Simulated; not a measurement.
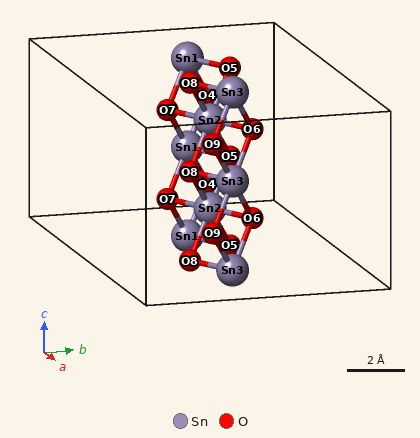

The starting structure (ball-and-stick view of the 2 repeat of the cell, with the vacuum cut short, seen slightly off an axis; atoms are numbered from 1 in the order of the input). An atom can appear more than once, as a periodic image. Near neighbours in the periodic cell (some may lie outside the picture): Sn has 5 O at 2.12 Å; Sn has 6 O at 2.12 Å; O has 2 Sn at 2.12 Å; O has 3 Sn at 2.12 Å.

**Run report: SnO$_{2}$, geometry relaxation (part 1 of 3)**

System: SnO$_{2}$ (9 atoms in the cell).
Method: DFT, PBE, dispersion d3bjatm, plane waves, PAW, spin-polarised.

Figures and captions count atoms from 1; the log counts them from 0 in places.

Output:
```
Warning: basis.ecutwfc = 350 eV is below the records' recommended 420 eV, and the density's cutoff is lower with it unless basis.ecutrho_ratio is high enough to keep the records' density cutoff: compare with a run at a higher cutoff
The last accepted step is kept in [file] (removed where the run ends without a failure and the disk answers)
Engine: dft, x86_64-unknown-linux-gnu
Pseudopotentials: kind: paw
Pseudopotential: Sn, paw, valence charge 14, recommended cutoff 420 eV (normal), Sn.paw
Pseudopotential: O, paw, valence charge 6, recommended cutoff 420 eV (normal), O.paw
Functional definition: PBE
  parameter kappa = 0.804
  parameter beta = 0.06672455060314922
  exchange = pbe_x(kappa = kappa, mu = beta*pi^2/3)
  correlation = pbe_c(beta = beta)
Crystal: 9 atoms, lattice volume = 601.767 Å³
Basis set: ecut = 350 eV, 8857 PW (Γ), exchange–correlation on 216×144×40 points (8 copies of the dense FFT grid, shifted against one another)
Bands: 50, of which v1, the nominal top of the filled ones, is band 39 counted from 1 (38 counted from 0)
Symmetry: 4 space group operations
Space group: P2/m (ITA 10), of the structure as read, at distance tolerance 8.4e-5 Å
Magnetic group: BNS 10.42 (UNI 49), of the structure as read, at distance tolerance 8.4e-5 Å
k-points: 9 of 17
Non-local potential: Sn, projectors of the file, l = 0: 2, l = 1: 2, l = 2: 2, l = 3: 2
Non-local potential: O, projectors of the file, l = 0: 2, l = 1: 2, l = 2: 1
PAW form: soft (Blöchl's): semilocal exchange-correlation on the pseudo side does not see the compensation charge
PAW one-centre angular grid: Sn, 590 points (default); XC on 64 Gauss nodes
PAW one-centre angular grid: O, 110 points (default); XC on 64 Gauss nodes
Initial density: superposition of atomic densities (neutral atoms: chi_scale 0, normalization atom)
Starting moments: Σ|m| = 4 μB on 4 of 9 sites
Initial wavefunctions: pseudopotential atomic-orbital guess
Functional: x = pbe(κ = 0.804, μ = 0.2195149727645171), c = pbe(β = 0.06672455060314922)
SCF iter   1: F=—  HF=-21482.310526 eV  |F-HF|=—  |Δ(HF+E_count)|=         —  Δρ=4.84e-2 (↑3.39e-2 ↓4.84e-2)  dr2=3.65e1  dr2_m=2.66e0  M=0.000 μB ∫|m|=0.510 μB  β_m=0.30  ethr=3.10e-3  ⟨swp⟩=7.6  Hψ=3907  notcnv=0
preconditioner: auto → Resta (q_TF=auto, 1.941 Å⁻¹)  ε∞=1.5  [insulator: Δε(μ)=2.820 eV  Ē_g=18.196 eV  σ=0.001 eV  W_gap=1.00  n_scr=56 (ndim 8)  ℏωp=13.4 eV  f_vac=0.721  D(μ)=0.00/eV (n_scr^D=0)  ε∞_Penn≈1.5  vacuum switching on, ρ_ref=2.4e-2 e/Å³]
spin=Collinear: Resta preconditioning applied to the charge; magnetization (m = ρ↑ − ρ↓) channel mixes plain (no charge-response kernel on spin).
SCF iter   2: F=—  HF=-21473.435649 eV  |F-HF|=—  |Δ(HF+E_count)|=    8.87e0  Δρ=2.05e-2 (↑2.05e-2 ↓1.88e-2)  dr2=2.62e0  dr2_m=1.30e0  M=0.000 μB ∫|m|=0.541 μB  β_m=0.30  ethr=3.10e-3  ⟨swp⟩=4.3  Hψ=2375  notcnv=0  defer=108
SCF iter   3: F=—  HF=-21473.194160 eV  |F-HF|=—  |Δ(HF+E_count)|=   2.41e-1  Δρ=1.46e-2 (↑1.30e-2 ↓1.46e-2)  dr2=8.49e-1  dr2_m=6.91e-1  M=0.000 μB ∫|m|=0.437 μB  β_m=0.30  ethr=3.10e-3  ⟨swp⟩=2.9  Hψ=1402  notcnv=0  defer=96
SCF iter   4: F=—  HF=-21473.187723 eV  |F-HF|=—  |Δ(HF+E_count)|=   6.44e-3  Δρ=1.04e-2 (↑1.04e-2 ↓8.95e-3)  dr2=3.01e-1  dr2_m=3.68e-1  M=0.000 μB ∫|m|=0.360 μB  β_m=0.30  ethr=1.09e-3  ⟨swp⟩=2.1  Hψ=1055  notcnv=0  defer=96
SCF iter   5: F=—  HF=-21473.192897 eV  |F-HF|=—  |Δ(HF+E_count)|=   5.17e-3  Δρ=6.25e-3 (↑5.72e-3 ↓6.25e-3)  dr2=6.57e-3  dr2_m=1.96e-1  M=0.000 μB ∫|m|=0.297 μB  β_m=0.30  ethr=3.86e-4  ⟨swp⟩=2.6  Hψ=1411  notcnv=0  defer=96
SCF iter   6: F=—  HF=-21473.224496 eV  |F-HF|=—  |Δ(HF+E_count)|=   3.16e-2  Δρ=4.45e-3 (↑4.45e-3 ↓4.43e-3)  dr2=1.26e-3  dr2_m=1.08e-1  M=0.000 μB ∫|m|=0.243 μB  β_m=0.30  ethr=8.43e-6  ⟨swp⟩=3.6  Hψ=1391  notcnv=0  defer=96
Mixer restart at iter 6: flushing history
spin-set hold released at iteration 6 (site moments contracting): the magnetisation degrees of freedom join the quasi-Newton model from the next iteration; the mixer history was flushed
SCF iter   7: F=—  HF=-21473.241912 eV  |F-HF|=—  |Δ(HF+E_count)|=   1.74e-2  Δρ=3.38e-3 (↑3.29e-3 ↓3.38e-3)  dr2=5.78e-4  dr2_m=6.11e-2  M=0.000 μB ∫|m|=0.198 μB  β_m=0.65  ethr=1.62e-6  ⟨swp⟩=3.2  Hψ=1398  notcnv=0  defer=96
SCF iter   8: F=—  HF=-21473.268625 eV  |F-HF|=—  |Δ(HF+E_count)|=   2.67e-2  Δρ=1.17e-3 (↑1.17e-3 ↓4.34e-4)  dr2=1.84e-2  dr2_m=1.01e-3  M=0.000 μB ∫|m|=0.047 μB  β_m=0.52  ethr=7.41e-7  ⟨swp⟩=4.7  Hψ=2295  notcnv=0  defer=96
SCF iter   9: F=—  HF=-21473.266013 eV  |F-HF|=—  |Δ(HF+E_count)|=   2.61e-3  Δρ=5.32e-4 (↑2.66e-4 ↓5.32e-4)  dr2=8.58e-4  dr2_m=8.36e-4  M=0.000 μB ∫|m|=0.042 μB  β_m=0.69  ethr=7.41e-7  ⟨swp⟩=4.7  Hψ=2243  notcnv=0  defer=96
SCF iter  10: F=—  HF=-21473.266548 eV  |F-HF|=—  |Δ(HF+E_count)|=   5.34e-4  Δρ=1.76e-4 (↑1.76e-4 ↓1.65e-4)  dr2=2.96e-4  dr2_m=8.87e-5  M=0.000 μB ∫|m|=0.015 μB  β_m=0.65  ethr=7.41e-7  ⟨swp⟩=3.1  Hψ=1450  notcnv=0  defer=96
SCF iter  11: F=—  HF=-21473.266587 eV  |F-HF|=—  |Δ(HF+E_count)|=   3.88e-5  Δρ=1.10e-4 (↑9.43e-5 ↓1.10e-4)  dr2=2.09e-4  dr2_m=1.13e-5  M=0.000 μB ∫|m|=0.005 μB  β_m=0.51  ethr=3.80e-7  ⟨swp⟩=3.3  Hψ=1556  notcnv=0  defer=96
SCF iter  12: F=—  HF=-21473.266561 eV  |F-HF|=—  |Δ(HF+E_count)|=   2.59e-5  Δρ=4.74e-5 (↑4.14e-5 ↓4.74e-5)  dr2=3.37e-5  dr2_m=2.82e-6  M=0.000 μB ∫|m|=0.003 μB  β_m=0.43  ethr=2.67e-7  ⟨swp⟩=2.1  Hψ=1142  notcnv=0  defer=96
SCF iter  13: F=—  HF=-21473.266635 eV  |F-HF|=—  |Δ(HF+E_count)|=   7.41e-5  Δρ=1.35e-5 (↑1.34e-5 ↓1.35e-5)  dr2=1.74e-6  dr2_m=6.09e-7  M=0.000 μB ∫|m|=0.001 μB  β_m=0.72  ethr=4.32e-8  ⟨swp⟩=2.2  Hψ=1229  notcnv=0  defer=96
SCF iter  14: F=—  HF=-21473.266635 eV  |F-HF|=—  |Δ(HF+E_count)|=   3.50e-7  Δρ=3.37e-6 (↑3.10e-6 ↓3.37e-6)  dr2=1.07e-7  dr2_m=3.21e-8  M=0.000 μB ∫|m|=0.000 μB  β_m=0.69  ethr=2.24e-9  ⟨swp⟩=2.9  Hψ=1554  notcnv=0  defer=96
SCF iter  15: F=—  HF=-21473.266635 eV  |F-HF|=—  |Δ(HF+E_count)|=   4.75e-9  Δρ=7.08e-7 (↑7.08e-7 ↓5.87e-7)  dr2=3.11e-9  dr2_m=1.38e-9  M=0.000 μB ∫|m|=0.000 μB  β_m=0.76  ethr=1.28e-10  ⟨swp⟩=20.5  Hψ=4905  notcnv=0
SCF iter  16: F=—  HF=-21473.266635 eV  |F-HF|=—  |Δ(HF+E_count)|=  3.82e-10  Δρ=1.56e-7 (↑1.46e-7 ↓1.56e-7)  dr2=1.23e-10  dr2_m=1.02e-10  M=0.000 μB ∫|m|=0.000 μB  β_m=0.81  ethr=3.98e-12  ⟨swp⟩=3.0  Hψ=1981  notcnv=0
SCF iter  17: F=-21473.266635 eV  HF=-21473.266635 eV  |F-HF|=5.82e-11  |Δ(HF+E_count)|=  1.09e-10  Δρ=5.33e-8 (↑5.33e-8 ↓4.40e-8)  dr2=4.54e-11  dr2_m=8.17e-12  M=0.000 μB ∫|m|=0.000 μB  ethr=1.00e-12  ⟨swp⟩=2.0  Hψ=1649  notcnv=0
WARN: the starting moments were not kept: the SCF closed with an absolute magnetisation of 4.5e-6 μB, where they sum to 4 μB in size (4 sites). That is at most 0.1 of that sum. Measured as dr2_m measures the in/out step, that magnetisation stands 2.4e-12 eV from none, at or under the dr2_threshold of 1.0e-7 eV: it is no larger than a step whose dr2_m would equal this threshold. The system may hold no moment; this SCF shows only that its start led to no more than that. To try another start: raise the starting moments (crystal.atoms[].spin, magnetization.per_species, magnetization.initial_magnetization, or on a non-collinear deck that types none of these the spinor_matrix: blocks that start its atoms; where the total moment is fixed, keep their sum and leave initial_magnetization as it is; typed ones take the place of any that the run laid by itself, positive ones on a crystal's lanthanoids without a Hubbard term where scf.initial_density.shell_occupations: [] is typed) or, if the notice of its spin-set hold's release reads "site moments contracting" or "site moments show no strong build", lengthen the hold (scf.mixing.spin_hold: { on: { confirm: 4 } }). Each may lead to a state that holds a moment. A second SCF, from the converged charge density, with the starting moments and any scf.initial_density.shell_occupations laid on it anew, would have followed, and was not run: the deck does not ask for one (magnetization.retry_lost_moments is false, the default). To let it run, set magnetization.retry_lost_moments: true and run the deck again, where that key's refused combinations let it; where memory then withholds it, that run's warning says so.
SCF 1 converged in 17 iterations: F = -21473.266635 eV  dr2 = 4.54e-11
  greatest PAW one-centre occupation: 0.996 electrons in one spin orbital (limit 2), on the Sn atom at site 1 (counted from 0), in its partial waves of l = 2
relax step   1: F+E_penalty+E_count = -21473.26663526 eV  Δ(F+E_penalty+E_count) = +0.000e0 eV  max|allowed force component| = 2.643e0 eV/Å  Δτ_max = 0.0000 Å  P = -1.141 GPa  Ω = 601.767 Å³  fix = [a, b, alpha, beta, gamma]  reactions: a -0.192, b -0.832 GPa; gamma -0.591 GPa/rad  (17 SCF iters, dr2 threshold 1.00e-7 eV, accepted)
Crystal: 9 atoms, lattice volume = 586.477 Å³
Basis set: ecut = 350 eV, 8705 PW (Γ), exchange–correlation on 216×144×40 points (8 copies of the dense FFT grid, shifted against one another)
Initial density: handed on by an earlier stage of this run
Starting moments: Σ|m| = 4 μB on 4 of 9 sites; this step starts from the density that it was given
Initial wavefunctions: those handed on with the density
iter 1 solved again at ethr=9.43e-4 eV; its pass at ethr=3.10e-3 eV (dr2=7.36e-1 eV) is discarded
SCF iter   1: F=—  HF=-21474.124258 eV  |F-HF|=—  |Δ(HF+E_count)|=         —  Δρ=1.15e-2 (↑8.54e-3 ↓1.15e-2)  dr2=7.35e-1  dr2_m=3.34e-1  M=0.000 μB ∫|m|=0.150 μB  β_m=0.30  ethr=9.43e-4  ⟨swp⟩=2.1  Hψ=4628  notcnv=0
preconditioner: auto → Resta (q_TF=auto, 1.949 Å⁻¹)  ε∞=1.6  [insulator: Δε(μ)=2.385 eV  Ē_g=18.146 eV  σ=0.001 eV  W_gap=1.00  n_scr=56 (ndim 8)  ℏωp=13.5 eV  f_vac=0.746  D(μ)=0.00/eV (n_scr^D=0)  ε∞_Penn≈1.6  vacuum switching on, ρ_ref=2.4e-2 e/Å³]
spin=Collinear: Resta preconditioning applied to the charge; magnetization (m = ρ↑ − ρ↓) channel mixes plain (no charge-response kernel on spin).
SCF iter   2: F=—  HF=-21474.063870 eV  |F-HF|=—  |Δ(HF+E_count)|=   6.04e-2  Δρ=7.72e-3 (↑6.28e-3 ↓7.72e-3)  dr2=2.15e-1  dr2_m=1.77e-1  M=0.000 μB ∫|m|=0.114 μB  β_m=0.48  ethr=9.42e-4  ⟨swp⟩=3.5  Hψ=1274  notcnv=0
SCF iter   3: F=—  HF=-21474.127209 eV  |F-HF|=—  |Δ(HF+E_count)|=   6.33e-2  Δρ=3.79e-3 (↑3.14e-3 ↓3.79e-3)  dr2=1.65e-1  dr2_m=2.68e-2  M=0.000 μB ∫|m|=0.051 μB  β_m=0.43  ethr=2.76e-4  ⟨swp⟩=3.5  Hψ=1755  notcnv=0  defer=106
SCF iter   4: F=—  HF=-21474.112379 eV  |F-HF|=—  |Δ(HF+E_count)|=   1.48e-2  Δρ=1.02e-3 (↑1.02e-3 ↓8.18e-4)  dr2=5.17e-3  dr2_m=3.17e-3  M=0.000 μB ∫|m|=0.024 μB  β_m=0.47  ethr=2.11e-4  ⟨swp⟩=2.8  Hψ=1212  notcnv=0  defer=106
SCF iter   5: F=—  HF=-21474.114277 eV  |F-HF|=—  |Δ(HF+E_count)|=   1.90e-3  Δρ=4.90e-4 (↑4.48e-4 ↓4.90e-4)  dr2=3.79e-3  dr2_m=4.92e-4  M=0.000 μB ∫|m|=0.011 μB  β_m=0.43  ethr=6.63e-6  ⟨swp⟩=3.1  Hψ=1662  notcnv=0  defer=110
SCF iter   6: F=—  HF=-21474.113975 eV  |F-HF|=—  |Δ(HF+E_count)|=   3.02e-4  Δρ=1.96e-4 (↑1.84e-4 ↓1.96e-4)  dr2=3.30e-4  dr2_m=8.81e-5  M=0.000 μB ∫|m|=0.006 μB  β_m=0.44  ethr=4.86e-6  ⟨swp⟩=2.6  Hψ=1151  notcnv=0  defer=110
SCF iter   7: F=—  HF=-21474.114134 eV  |F-HF|=—  |Δ(HF+E_count)|=   1.59e-4  Δρ=8.21e-5 (↑5.20e-5 ↓8.21e-5)  dr2=1.47e-5  dr2_m=1.67e-5  M=0.000 μB ∫|m|=0.003 μB  β_m=0.52  ethr=4.23e-7  ⟨swp⟩=2.7  Hψ=1354  notcnv=0  defer=110
SCF iter   8: F=—  HF=-21474.114144 eV  |F-HF|=—  |Δ(HF+E_count)|=   1.02e-5  Δρ=2.17e-5 (↑2.03e-5 ↓2.17e-5)  dr2=7.20e-7  dr2_m=1.89e-6  M=0.000 μB ∫|m|=0.001 μB  β_m=0.63  ethr=1.15e-9  ⟨swp⟩=18.5  Hψ=5744  notcnv=0
iter 9 did not close the SCF: its close was put off for a magnetic moment that had not settled (scf_convergence_deferred on its scf_iter line)
SCF iter   9: F=-21474.114146 eV  HF=-21474.114146 eV  |F-HF|=9.56e-8  |Δ(HF+E_count)|=   1.78e-6  Δρ=5.27e-6 (↑5.27e-6 ↓5.13e-6)  dr2=3.76e-8  dr2_m=1.33e-7  M=0.000 μB ∫|m|=0.000 μB  β_m=0.74  ethr=9.23e-10  ⟨swp⟩=7.6  Hψ=3659  notcnv=0
iter 10 did not close the SCF: its close was put off for a magnetic moment that had not settled (scf_convergence_deferred on its scf_iter line)
SCF iter  10: F=-21474.114146 eV  HF=-21474.114146 eV  |F-HF|=1.02e-10  |Δ(HF+E_count)|=   1.47e-7  Δρ=1.64e-6 (↑1.64e-6 ↓1.57e-6)  dr2=1.05e-8  dr2_m=1.21e-8  M=0.000 μB ∫|m|=0.000 μB  β_m=0.78  ethr=4.83e-11  ⟨swp⟩=2.9  Hψ=2963  notcnv=0
iter 11 did not close the SCF: its close was put off for a magnetic moment that had not settled (scf_convergence_deferred on its scf_iter line)
SCF iter  11: F=-21474.114146 eV  HF=-21474.114146 eV  |F-HF|=4.81e-9  |Δ(HF+E_count)|=   1.00e-8  Δρ=6.92e-7 (↑6.92e-7 ↓4.17e-7)  dr2=5.75e-9  dr2_m=1.02e-9  M=0.000 μB ∫|m|=0.000 μB  β_m=0.72  ethr=1.34e-11  ⟨swp⟩=1.1  Hψ=2488  notcnv=0
SCF iter  12: F=-21474.114146 eV  HF=-21474.114146 eV  |F-HF|=6.80e-10  |Δ(HF+E_count)|=  7.24e-10  Δρ=2.77e-7 (↑1.64e-7 ↓2.77e-7)  dr2=7.73e-10  dr2_m=1.17e-10  M=0.000 μB ∫|m|=0.000 μB  ethr=7.37e-12  ⟨swp⟩=1.0  Hψ=2601  notcnv=0
the starting moments were not kept: the SCF closed with an absolute magnetisation of 1.2e-5 μB, where they sum to 4 μB in size (4 sites). That is at most 0.1 of that sum. Measured as dr2_m measures the in/out step, that magnetisation stands 3.0e-11 eV from none, at or under the dr2_threshold of 9.0e-7 eV: it is no larger than a step whose dr2_m would equal this threshold.
SCF 2 converged in 12 iterations: F = -21474.114146 eV  dr2 = 7.73e-10
```

Time and hardware: the run behind this (9 atoms in its input) needed 60 s of wall time on 4 threads of Intel Xeon 6975P-C (Granite Rapids), with a peak memory of 1.2 GiB. Command: `dft run input.yaml --threads 4 --pin off --max-ram 11264MiB --backend cpu --events-out ev --progress --plain --runs-dir out`. The host was shared with other jobs. The program was a development build.
